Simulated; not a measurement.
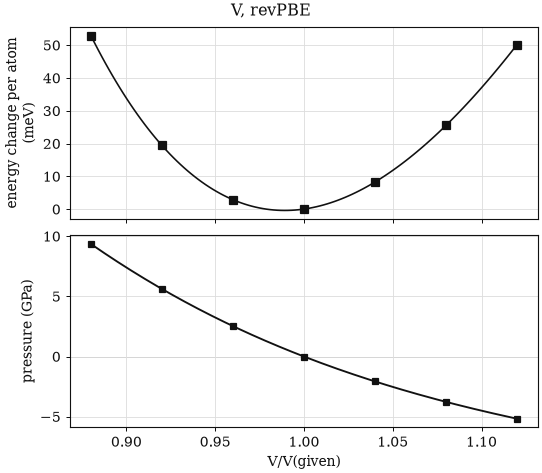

The figure shows the energy change per atom and pressure against V/V(given) for V, space group Fd-3m (No. 227).

Starting cell:
```
CELL_PARAMETERS angstrom
0.00000 2.68451 2.68451
2.68451 0.00000 2.68451
2.68451 2.68451 0.00000
ATOMIC_POSITIONS crystal
V 0.12500 0.12500 0.12500
V 0.87500 0.87500 0.87500
```

Computed with an electronic-structure code: plane-wave DFT, scalar-relativistic PAW made under PBE with cores redone for the functional, no dispersion; the given relaxed cell is scaled uniformly, energy at zero smearing counts from the unscaled cell, pressure at the given Fermi-Dirac smearing is positive in compression. Level: revPBE, no spin polarisation.

wave cutoff 420 eV; smearing width 0.1 eV; k mesh 11×11×11.

V(given) is 19.35 Å³/atom; the printed pressures vanish at a volume slightly off the minimum of the energy fit, as a finite basis (Pulay stress) and smearing make them.

How stiff is the solid, and where is its volume at rest?

A third-order Birch–Murnaghan fit gives V0 = 19.14 Å³/atom, B0 = 59.9 GPa and B′ = 4.2.

Read off the course of the pressure.

It falls from 9.36 GPa at V/V(given) 0.88 to −5.17 GPa at 1.12, and changes sign near 1.00.

The computed values:

```
V/V(given)  energy change per atom (meV)  pressure (GPa)
      0.88                         52.87            9.36
      0.92                         19.53            5.62
      0.96                          2.85            2.53
      1.00                          0.00            0.00
      1.04                          8.33           -2.07
      1.08                         25.62           -3.77
      1.12                         50.16           -5.17
```

Run times: 7 timed runs behind this (revPBE equation of state; inputs of 2 atoms) needed 1 to 1.7 s of wall time each (median 1.2 s), on 2 threads (processor not recorded). The program was a development build.
